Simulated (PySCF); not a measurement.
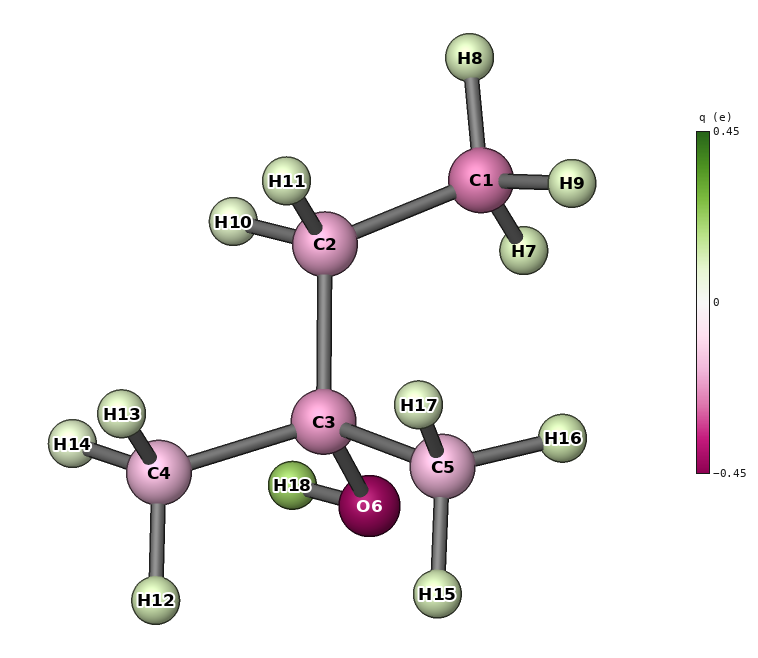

Atoms are coloured by their Mulliken charges. Computed geometry: PBE0-D3(BJ)/def2-SVP optimisation. No frequency run is at hand to confirm it as a minimum. Properties computed with PBE0/pcSseg-1, gas phase (PySCF 2.14.0).

**Which atom carries the highest charge (most positive or least negative)?**

H18 (0.22 e).

**And the lowest?**

O6 (−0.42 e).

List the Mulliken charges.

```json
{"atom": "C1", "value (e)": "−0.26"}
{"atom": "C2", "value (e)": "−0.20"}
{"atom": "C3", "value (e)": "−0.22"}
{"atom": "C4", "value (e)": "−0.18"}
{"atom": "C5", "value (e)": "−0.18"}
{"atom": "O6", "value (e)": "−0.42"}
{"atom": "H7", "value (e)": "0.12"}
{"atom": "H8", "value (e)": "0.12"}
{"atom": "H9", "value (e)": "0.11"}
{"atom": "H10", "value (e)": "0.10"}
{"atom": "H11", "value (e)": "0.11"}
{"atom": "H12", "value (e)": "0.12"}
{"atom": "H13", "value (e)": "0.11"}
{"atom": "H14", "value (e)": "0.10"}
{"atom": "H15", "value (e)": "0.12"}
{"atom": "H16", "value (e)": "0.12"}
{"atom": "H17", "value (e)": "0.11"}
{"atom": "H18", "value (e)": "0.22"}
```

Mulliken values depend strongly on the basis set and can even reverse the polarity of a bond.

Time and hardware: the PBE0/pcSseg-1 NMR shielding run behind this (18 atoms in its input) took 35 s (wall time) on one thread of Arm Neoverse N1, with a peak memory of 0.76 GiB. The host was shared, so the time is rough.
